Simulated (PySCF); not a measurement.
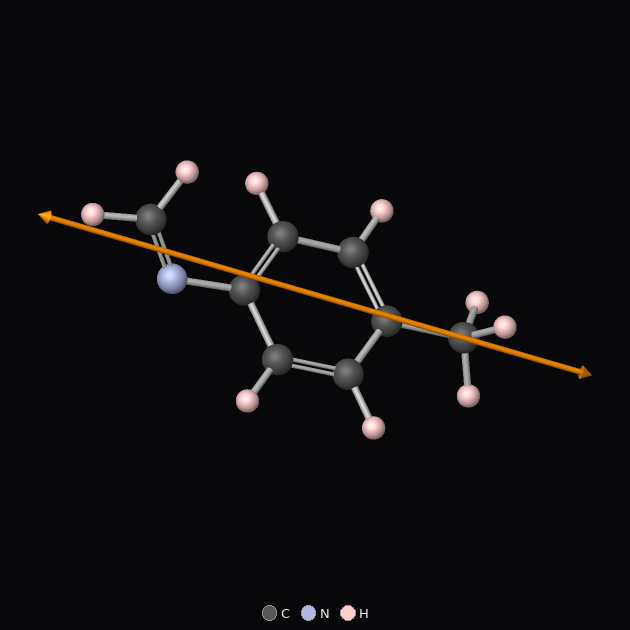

The double arrow shows the direction of the transition dipole to excited singlet state 5 (its length means nothing). The geometry was computed by an optimisation with GFN2-xTB. No frequency run is at hand to confirm it as a minimum. Properties computed with TDDFT PBE0/def2-SVPD, vertical, gas phase, core orbitals frozen in the response (PySCF 2.14.0).

Give its energy, strength and character.

Answer. 5.98 eV (207 nm), oscillator strength 0.042, mainly HOMO → LUMO+2 (weight 0.82); transition dipole 1.35 D.

Cost: the TDDFT PBE0/def2-SVPD run behind this (18 atoms in its input) took 2 min of wall time on one thread (processor not recorded).
